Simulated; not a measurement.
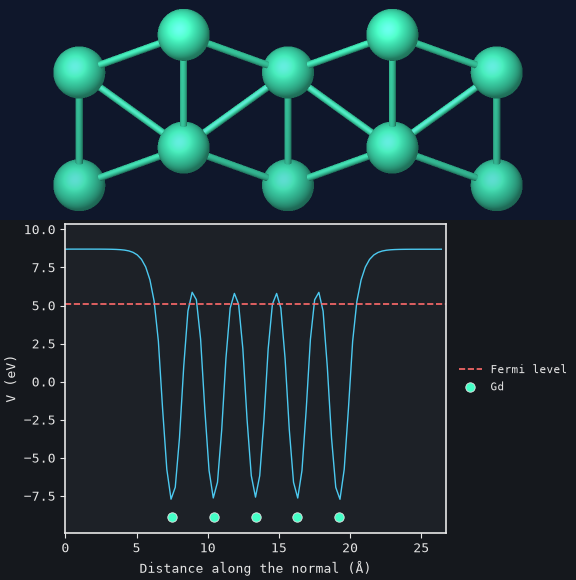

Plane-averaged electrostatic potential energy of an electron across the slab; circles at the bottom mark the heights of the atoms. The structure is drawn too.

Structure: a (001) slab cut from Gd (P6_3/mmc), unrelaxed, 5 atoms in the cell; a = 3.65 Å, b = 3.65 Å, c = 26.71 Å, α = 90.00°, β = 90.00°, γ = 120.00°.

DFT PBE+U, scalar-relativistic, plane waves, PAW, Ueff = 6 eV on Gd f, spin-polarised, 9×9×1 k mesh, 420 eV cutoff.

Question: Read off the work function of each face.

Answer: The work function is 3.57 eV on the top face and 3.58 eV on the bottom face. The two vacuum levels nearly agree, so the slab has next to no dipole along its normal.

Question: How thick are slab and vacuum?

Answer: The outermost atoms are 11.7 Å apart, which leaves 15.0 Å of vacuum in a cell 26.7 Å high.

The run may have settled in a state above the lowest, so this need not be the ground state. Spin-orbit coupling is left out, which matters for Gd.

Time and hardware: the PBE+U single point behind this (5 atoms in its input) took 49 s on 4 threads of Arm Neoverse V1, with a peak memory of 1.1 GiB. The host was shared with other jobs. The program was a development build.
